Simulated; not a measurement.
Run report: Nb$_{2}$N, single-point calculation

Nb$_{2}$N (slab, 6 atoms in the cell), computed with DFT PBE+D3(BJ), scalar-relativistic, plane waves, PAW, PAW set soft_1, no spin polarisation.

Figures and captions count atoms from 1; the log counts them from 0 in places.

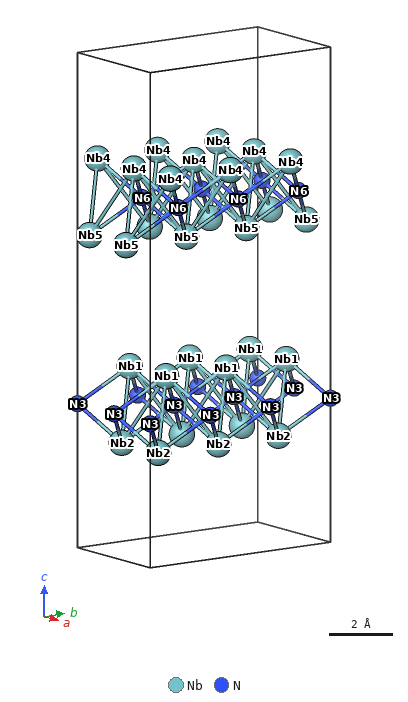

The structure (ball-and-stick view of the 2 × 3 repeat of the cell, with the vacuum cut short, seen slightly off an axis; atoms are numbered from 1 in the order of the input).

Results in brief:

```tsv
quantity	value
outcome	converged
electrons treated	62
free energy	−18979.1993 eV
work function, top face	4.58 eV
work function, bottom face	4.58 eV
Fermi energy	5.772 eV
gap on the k-point mesh	none (metallic)
work function (upper face)	4.58 eV
largest force (length of the vector)	0.728 eV/Å
hardware	1 thread of Intel Xeon @ 2.90GHz (Ice Lake), 64 GiB of memory available, shared host
wall time	58 s
peak memory	0.67 GiB
```

Warnings of the run: the density in the vacuum is higher than it should be, so vacuum levels may be off; the exchange-correlation potential is rough where the density is thin.

The input:
```yaml
crystal:
  lattice:
    - [3.1149508044, 0.0, 0.0]
    - [-1.5574754022, 2.6976265282, 0.0]
    - [0.0, 0.0, 22.0289404839]
  atoms:
    - { symbol: Nb, position: [0.3333333333, 0.6666666667, 0.3070719741] }
    - { symbol: Nb, position: [0.6666666667, 0.3333333333, 0.2042767333] }
    - { symbol: "N", position: [0.0, 0.0, 0.2556743537] }
    - { symbol: Nb, position: [0.0, 1.3333333333, 0.6096044653] }
    - { symbol: Nb, position: [0.3333333333, 1.0, 0.5068092244] }
    - { symbol: "N", position: [-0.3333333333, 0.6666666667, 0.5582068449] }
basis:
  ecutwfc: 420
kpoints:
  mp_grid: { grid: [12, 12, 1] }
hamiltonian:
  xc: pbe
  pseudopotentials: { kind: paw, paw: { folder: soft_1 } }
  dispersion: d3bj
scf:
  occupations: { method: gaussian, width: 0.1 }
output:
  forces: true
  eigenvalues: true
  write_density: true
  write_potential: true
  elf: true
  volumetric_format: npy
efield:
  axis: 3
  dipole_correction: true
  ramp_width: 0.04
```

Launch command:
```bash
dft run input.yaml --threads 1 --pin off --max-ram 3072MiB --backend cpu --events-out ev --progress --plain --runs-dir out
```

Log:
```
Engine: dft, x86_64-unknown-linux-gnu
Pseudopotentials: kind: paw
Pseudopotential: Nb, paw, valence charge 13, recommended cutoff 420 eV (normal), [file]
Pseudopotential: N, paw, valence charge 5, recommended cutoff 420 eV (normal), [file]
Functional definition: PBE
  parameter kappa = 0.804
  parameter beta = 0.06672455060314922
  exchange = pbe_x(kappa = kappa, mu = beta*pi^2/3)
  correlation = pbe_c(beta = beta)
Crystal: 6 atoms, lattice volume = 185.109 Å³
Basis set: ecut = 420 eV, 3577 PW (Γ), exchange–correlation on 48×48×300 points (8 copies of the dense FFT grid, shifted against one another)
Bands: 38, of which v1, the nominal top of the filled ones, is band 31 counted from 1 (30 counted from 0)
Symmetry: 1 space group operations
k-points: 74 of 144 (time reversal used)
Non-local potential: Nb, projectors of the file, l = 0: 3, l = 1: 2, l = 2: 2, l = 3: 1
Non-local potential: N, projectors of the file, l = 0: 2, l = 1: 2, l = 2: 1
PAW form: soft (Blöchl's): semilocal exchange-correlation on the pseudo side does not see the compensation charge
PAW one-centre angular grid: Nb, 590 points (default); XC on 64 Gauss nodes
PAW one-centre angular grid: N, 110 points (default); XC on 64 Gauss nodes
Initial density: superposition of atomic densities (neutral atoms: chi_scale 0, normalization atom)
Initial wavefunctions: pseudopotential atomic-orbital guess
Functional: x = pbe(κ = 0.804, μ = 0.2195149727645171), c = pbe(β = 0.06672455060314922)
SCF iter   1: F=—  HF=-18988.071918 eV  |F-HF|=—  |Δ(HF+E_count)|=         —  Δρ=1.10e-1  dr2=3.93e1  ethr=3.10e-3  p=0.000 e·Å  D=1.61e-7 V/Å  ΔV_dip=-0.00 eV  dr2_dipole=3.51e-9  V_vac-E_F(+/−)=5.75/5.75 eV  ⟨swp⟩=7.5  Hψ=13995  notcnv=0
efield: sawtooth ramp at fractional position 0.8869 (placed from the atoms, in the widest stretch of the axis that holds none; the zero of the levels goes with the place), width 0.0400; the density the first Hamiltonian is built on has a dipole p = 0.000 e·Å; the dipole correction subtracts the counter field D = 1.61e-7 V/Å, which shifts the + side's vacuum level by -0.00 eV against the − side's; the planar-averaged density in the ramp window peaks in size at 3.4e-6 e/Å³
preconditioner: auto → LDOS  [metal: Δε(μ)=0.007 eV  Ē_g=6.586 eV  σ=0.100 eV  W_gap=0.04  n_scr=14 (ndim 8)  ℏωp=13.9 eV  f_vac=0.407  D(μ)=5.60/eV (n_scr^D=22)  β→1.0]
SCF iter   2: F=—  HF=-18979.372955 eV  |F-HF|=—  |Δ(HF+E_count)|=    8.70e0  Δρ=3.30e-2  dr2=2.79e0  ethr=3.10e-3  p=0.000 e·Å  D=2.59e-4 V/Å  ΔV_dip=-0.01 eV  dr2_dipole=5.29e-5  V_vac-E_F(+/−)=5.03/5.04 eV  ⟨swp⟩=4.2  Hψ=7852  notcnv=0  defer=89
SCF iter   3: F=—  HF=-18979.386396 eV  |F-HF|=—  |Δ(HF+E_count)|=   1.34e-2  Δρ=1.63e-2  dr2=7.80e-1  ethr=3.10e-3  p=-0.000 e·Å  D=-2.20e-4 V/Å  ΔV_dip=0.00 eV  dr2_dipole=2.21e-4  V_vac-E_F(+/−)=4.65/4.64 eV  ⟨swp⟩=3.1  Hψ=5595  notcnv=0  defer=89
SCF iter   4: F=—  HF=-18979.199408 eV  |F-HF|=—  |Δ(HF+E_count)|=   1.87e-1  Δρ=2.92e-3  dr2=2.74e-2  ethr=1.26e-3  p=-0.000 e·Å  D=-1.60e-4 V/Å  ΔV_dip=0.00 eV  dr2_dipole=1.40e-5  V_vac-E_F(+/−)=4.62/4.61 eV  ⟨swp⟩=3.3  Hψ=6956  notcnv=0  defer=96
SCF iter   5: F=—  HF=-18979.198788 eV  |F-HF|=—  |Δ(HF+E_count)|=   6.20e-4  Δρ=7.30e-4  dr2=1.17e-3  ethr=4.42e-5  p=-0.000 e·Å  D=-5.98e-5 V/Å  ΔV_dip=0.00 eV  dr2_dipole=3.27e-6  V_vac-E_F(+/−)=4.63/4.62 eV  ⟨swp⟩=2.2  Hψ=4115  notcnv=0  defer=96
SCF iter   6: F=—  HF=-18979.199428 eV  |F-HF|=—  |Δ(HF+E_count)|=   6.40e-4  Δρ=1.89e-4  dr2=6.79e-5  ethr=1.89e-6  p=-0.000 e·Å  D=-3.13e-5 V/Å  ΔV_dip=0.00 eV  dr2_dipole=3.16e-7  V_vac-E_F(+/−)=4.60/4.60 eV  ⟨swp⟩=2.5  Hψ=5271  notcnv=0  defer=96
SCF iter   7: F=—  HF=-18979.199339 eV  |F-HF|=—  |Δ(HF+E_count)|=   8.87e-5  Δρ=6.84e-5  dr2=2.32e-5  ethr=1.10e-7  p=0.000 e·Å  D=5.19e-6 V/Å  ΔV_dip=-0.00 eV  dr2_dipole=7.54e-9  V_vac-E_F(+/−)=4.58/4.58 eV  ⟨swp⟩=3.0  Hψ=5978  notcnv=0  defer=96
SCF iter   8: F=—  HF=-18979.199338 eV  |F-HF|=—  |Δ(HF+E_count)|=   1.52e-6  Δρ=1.86e-5  dr2=7.15e-7  ethr=3.75e-8  p=-0.000 e·Å  D=-3.04e-6 V/Å  ΔV_dip=0.00 eV  dr2_dipole=3.21e-10  V_vac-E_F(+/−)=4.58/4.58 eV  ⟨swp⟩=2.9  Hψ=4914  notcnv=0  defer=96
SCF iter   9: F=—  HF=-18979.199338 eV  |F-HF|=—  |Δ(HF+E_count)|=   2.37e-7  Δρ=5.59e-6  dr2=1.26e-7  ethr=1.61e-10  p=0.000 e·Å  D=1.33e-6 V/Å  ΔV_dip=-0.00 eV  dr2_dipole=5.35e-10  V_vac-E_F(+/−)=4.58/4.58 eV  ⟨swp⟩=21.6  Hψ=29076  notcnv=0
SCF iter  10: F=-18979.199338 eV  HF=-18979.199338 eV  |F-HF|=1.27e-9  |Δ(HF+E_count)|=   1.13e-8  Δρ=2.48e-6  dr2=1.22e-8  ethr=1.61e-10  p=-0.000 e·Å  D=-1.34e-6 V/Å  ΔV_dip=0.00 eV  dr2_dipole=1.59e-10  V_vac-E_F(+/−)=4.58/4.58 eV  ⟨swp⟩=11.6  Hψ=21876  notcnv=0
WARN: efield: at this solve's end the planar-averaged density reaches 1.08e-5 e/Å³ inside the ramp window [0.8415, 0.9723] (bound 1e-5 e/Å³), and -3.37e-6 e/Å³ on another of its planes; the window's nearer edge stands 5.11 Å from this solve's nearest atom along the axis. Its work functions, free energy, forces, stress, dipole, levels and responses can be off, and this figure does not tell by how much. A short vacuum, a low `basis.ecutwfc` or `basis.ecutrho_ratio` and negative occupations (`scf.occupations.method`) can put density there. See the manual's quickstart, § The vacuum guard
SCF 1 converged in 10 iterations: F = -18979.199338 eV  dr2 = 1.22e-8
  greatest PAW one-centre occupation: 0.998 electrons in one spin orbital (limit 2), on the Nb atom at site 1 (counted from 0), in its partial waves of l = 0
```

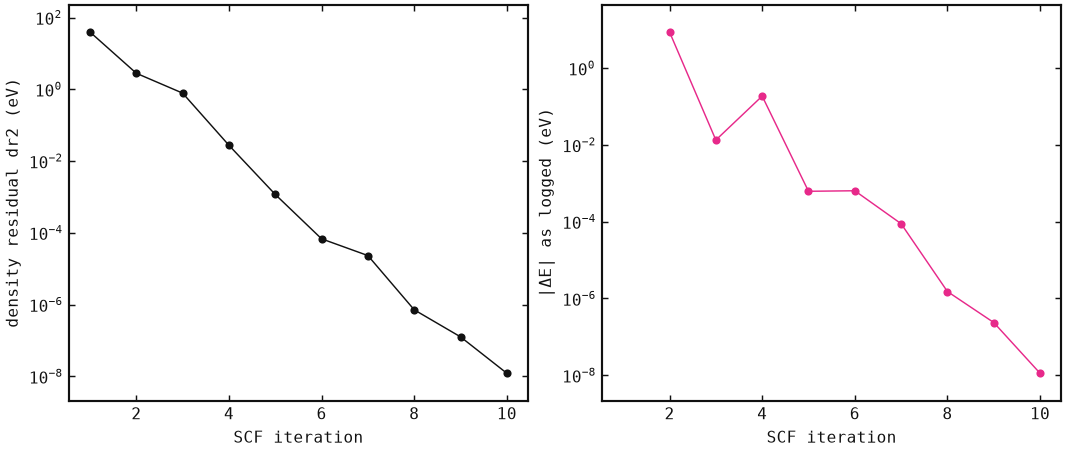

Convergence of the self-consistent field: density residual dr2 and size of the energy change against the SCF iteration. The residual falls at every step.

```
WARN: The output density's exchange-correlation potential varies sharply where the density is thin. Do not read a vacuum level from v_tot or v_xc, or from such a field of the output density. On a cell that repeats whose density bears no net charge and no dipole along the vacuum's axis use v_es (v_loc + v_h of the components); under efield.dipole_correction with no amplitude use v_es + v_field, which holds any external_charges[].barrier, or the levels of the report's work_function block, which leave it out; under a non-zero efield.amplitude the vacuum is tilted and has no level; on a cell that repeats and bears such a dipole with no correction it is tilted too, and efield.dipole_correction with no amplitude gives each side of its ramp a level where efield: is served; in a cell that repeats whose density bears a net charge (total_charge, or a fill off its count) it is curved and has none; of a slab under crystal.periodic whose density bears no net charge use v_es, which has a level on each side, short of where the two are joined; of another it falls or rises all the way out and has none; of a slab beside external_charges read slab_vacuum_level instead, which it has where they leave it neutral. The grid or the basis barely resolves most such structure, and the values can differ between equally converged runs; as a rule a tighter scf.convergence.dr2_threshold does not remove it. Where the density itself ripples (under the LDA too) a higher basis.ecutwfc lessens it. The files hold the spikes' plane waves up to the density's cutoff. Files: v_tot_of_output_density and the like, and their columns of v_z.tsv (output.write_potential); v_xc_of_output_density and the like, and their columns of v_comp_z.tsv (output.write_potential_components). Measured: with its Gaussian average of σ = 0.25 Å subtracted twice, the exchange-correlation potential is over 0.1 eV at 2414 of the grid points where the equally averaged density (valence and model cores) is under 1e-3 e/Å³, and 0.696 eV at the most among them, at an averaged density of 9.5e-7 e/Å³. The input density's (outcome.potential() and, of a run that writes arrays, v_tot and v_xc) is over 0.1 eV, so measured, at 1276 points of its own thin density, 0.809 eV at the most. See output.write_potential in the manual, Limitations
SCF converged after 10 iterations
Free energy (F): -18979.199338 eV
Harris-Foulkes:  -18979.199338 eV  (|F-HF|=1.27e-9)
Internal energy: -18979.178218 eV  (E = F + TS)
E sigma→0 (E₀):  -18979.188778 eV
Entropy (-TS):   -0.021120 eV (-3.520 meV/atom)
Fermi energy:    5.771921 eV
Dipole field:    D = 0.000016 V/Å  (p = 0.000017 e·Å, saw-weighted, corrected)
Work function:   Φ+ = 4.5807 eV   Φ− = 4.5810 eV
Levels:          The Fermi level and band energies are counted from a zero that moves with the ramp; work functions are not
Vacuum region:   at the solve's end the planar-averaged density reaches 1.08e-5 e/Å³ inside the ramp window [0.8415, 0.9723] (bound 1e-5 e/Å³), and -3.37e-6 e/Å³ on another of its planes
--- Per-component energies (eV) ---
  E_band       = -1009.994619
  E_kinetic    = 1748.063640
  E_local      = -36218.853757  (includes V_loc(G=0)·N_el)
  E_nonlocal   = 447.860289
  E_hartree    = 17236.021907
  E_xc         = -779.022565
  E_vxc        = -949.761771  (∫ρ·V_xc dr)
  E_paw        = -12583.825059  (= ΣΔE_a)
  E_vpaw       = -509.347199  (= ΣTr[D̂ρ^β])
  E_aug_tail   = 0.001899  (compensation charges beyond the density's cutoff)
  E_efield     = 0.000000  (sawtooth field / dipole correction)
  E_vefield    = 0.000000  (∫n·V_field dr)
  E_ewald      = 11172.755857
  E_disp       = -2.180430  (pairwise vdW)
  E_smearing   = -0.021120  (= −TS)
  E_closure    = 0.000000  (closes the sum)
  Σ components = -18979.199338   (vs F -18979.199338, Δ=0.00e0)
--- Forces (eV/Å), atoms counted from 1 ---
  atom   1  Nb     0.02432791    -0.03517605     0.72667402
  atom   2  Nb    -0.00365187     0.00758731    -0.09077742
  atom   3  N     -0.01069648    -0.02282864     0.09044808
  atom   4  Nb     0.00365175    -0.00758726     0.09076836
  atom   5  Nb    -0.02432764     0.03517602    -0.72666727
  atom   6  N      0.01069551     0.02282763    -0.09044324
  max |Σ_I F_I| component: 2.53e-6 eV/Å
--- Band table (eV; the first three rows and the last of 74) ---
  k-point 0: bands = ["-49.8421", "-49.8420", "-49.6824", "-49.6824", "-26.4969", "-26.4954", "-25.5855", "-25.5837", "-25.5620", "-25.5620", "-25.5605", "-25.5605", "-25.4448", "-25.4447", "-25.4434", "-25.4433", "-10.7217", "-10.7197", "-2.0141", "-2.0038", "-0.7352", "-0.7349", "-0.7345", "-0.7343", "3.4734", "4.2551", "4.5842", "4.8243", "4.8249", "4.8269", "4.8277", "5.0701", "5.0711", "6.5132", "6.7290", "6.7292", "6.7356", "6.7359"]
  k-point 1: bands = ["-49.8340", "-49.8340", "-49.6792", "-49.6792", "-26.4845", "-26.4831", "-25.6584", "-25.6576", "-25.5815", "-25.5814", "-25.5467", "-25.5457", "-25.4826", "-25.4825", "-25.4460", "-25.4460", "-10.6898", "-10.6881", "-1.8617", "-1.8521", "-0.8551", "-0.8488", "-0.7008", "-0.7007", "3.6111", "4.3299", "4.3547", "4.5080", "4.7455", "4.9523", "4.9551", "5.1275", "5.1349", "5.9527", "6.2958", "6.6697", "6.6752", "6.8915"]
  k-point 2: bands = ["-49.8116", "-49.8116", "-49.6708", "-49.6708", "-26.4534", "-26.4522", "-25.8114", "-25.8108", "-25.6316", "-25.6315", "-25.5933", "-25.5929", "-25.5409", "-25.5400", "-25.4559", "-25.4558", "-10.6154", "-10.6143", "-1.5026", "-1.4931", "-1.0591", "-1.0467", "-0.6211", "-0.6210", "3.6020", "3.7162", "3.9890", "4.5986", "4.6872", "4.9504", "5.2420", "5.2989", "5.3036", "5.9060", "6.3230", "6.7483", "6.7550", "7.1814"]
  k-point 73: bands = ["-49.7034", "-49.7033", "-49.6516", "-49.6515", "-26.4913", "-26.4910", "-26.3251", "-26.3250", "-25.8108", "-25.8101", "-25.8071", "-25.8070", "-25.6431", "-25.6427", "-25.5230", "-25.5230", "-10.4973", "-10.4970", "-1.6765", "-1.6745", "-0.5002", "-0.4993", "-0.2568", "-0.2567", "2.1484", "2.1511", "5.2896", "5.4482", "5.5977", "5.6230", "6.9486", "6.9685", "7.3473", "7.4960", "7.5016", "7.7012", "7.7353", "7.7409"]
```

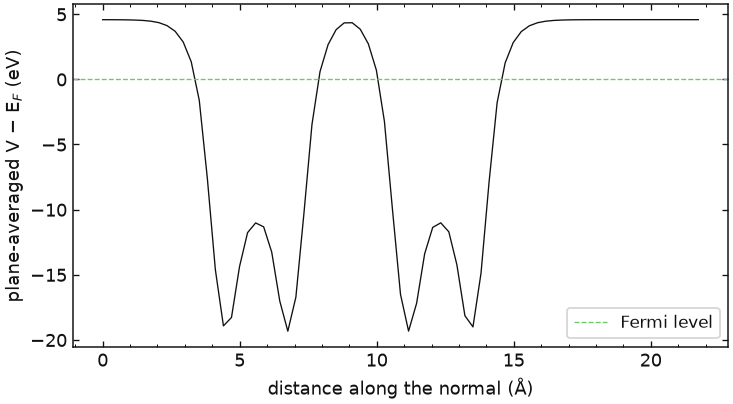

Plane average of the electrostatic potential energy of an electron across the cell, from the Fermi level. The vacuum level lies 4.58 eV above the Fermi level.

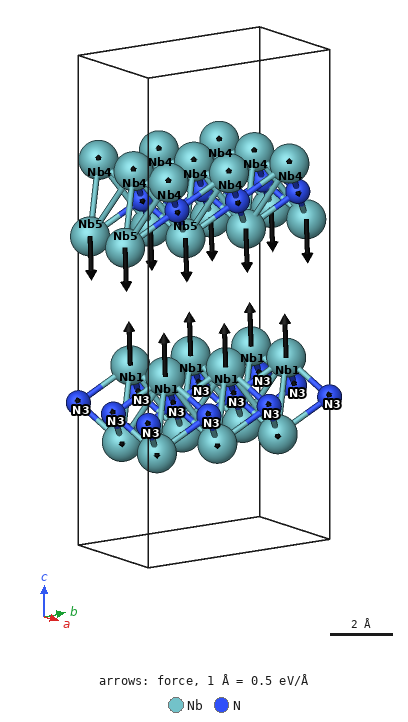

Forces on the atoms as black arrows (ball-and-stick view of the 2 × 3 repeat of the cell, with the vacuum cut short, seen slightly off an axis; atoms are numbered from 1 in the order of the input). The largest act on Nb1, Nb5 (0.73 eV/Å). The geometry is not a stationary point of this energy.

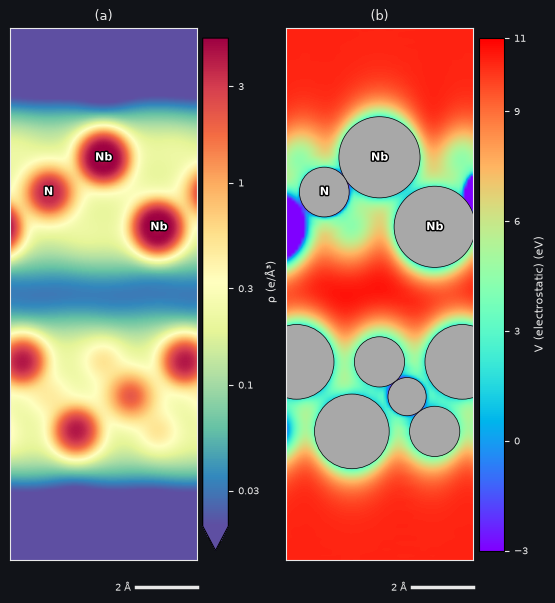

(a) valence charge density (pseudo); (b) electrostatic potential (local pseudopotential plus Hartree) felt by an electron on the (110) plane of the calculation cell, a cut from vacuum to vacuum. Grey discs, where drawn, cover atomic cores. The section cuts through Nb and N sites. Nb–N (2.13 Å): the density is about 0.67 e/Å³ at the midpoint. Nb–Nb (2.89 Å): ρ at the midpoint is about 0.3 e/Å³. The density dies away to nearly zero in the vacuum. Core electrons are frozen (PAW), so the fields are smoothed inside the atomic spheres.

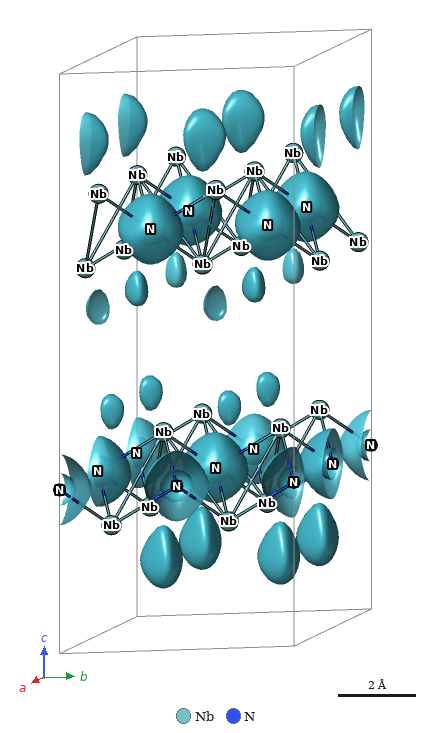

Isosurface of the ELF at 0.65 (cyan), seen slightly off an axis. Core shells and regions of very low density are left out. Sticks mark near contacts. Counts are for one cell; the picture repeats the cell along the surface.  Values along the shortest contacts: Nb–N (2.13 Å): the ELF peaks at about 0.80 in the valence shell of N, 0.6 Å from its nucleus, and drops to about 0.20 between the two atoms (no shared pair; the contact is polar). Nb–Nb (2.89 Å): the ELF is about 0.25 at the midpoint (no localised pair between them).
